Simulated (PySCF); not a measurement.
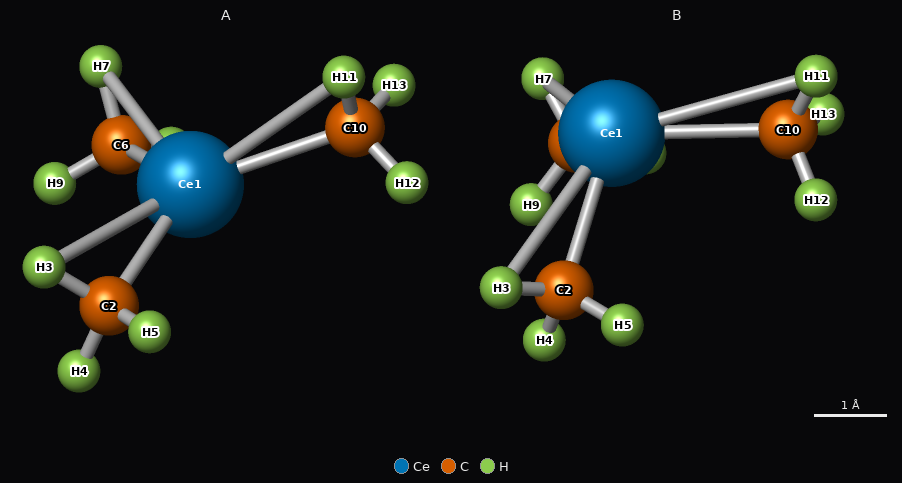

Two geometries of C3H9Ce, drawn at one scale. One is the start of a relaxation, the other its converged end. A ball-and-stick model, seen from a free direction.

Computed with RKS r2SCAN, Ce lcecp-1-SVP with ECP47, C def2-SVP, H def2-SVP; non-relativistic Hamiltonian with scalar-relativistic core potentials; density fitting (PySCF 2.14.0). Settings: symmetry kept (C3).

Q: Which geometry has the lower energy?

A: Structure B is the relaxed one. The start is a saddle point found before, displaced along its imaginary mode. The Ce atom moves most after the best rigid fit: 0.93 Å. Largest moves by element: Ce 0.93 Å, H 0.64 Å, C 0.25 Å. Near-neighbour distances that change, for instance: Ce–H 3.002 → 3.101 Å, C–Ce 2.507 → 2.474 Å, C–H 1.136 → 1.110 Å. Bond angles that change, for instance: C–Ce–C 119.6° → 105.2°, Ce–C–H 104.6° → 114.4°, Ce–C–H 117.1° → 110.5°. The energy falls by 5.70 kcal/mol in 20 geometry steps. Largest force component: 0.53 eV/Å at the start, 0.012 eV/Å at the end.

Timing: the PySCF run behind this (13 atoms in its input) needed 1.8 min of wall time on 2 threads of AMD EPYC 9R45 (Zen 5). The host was shared, so the time is rough.
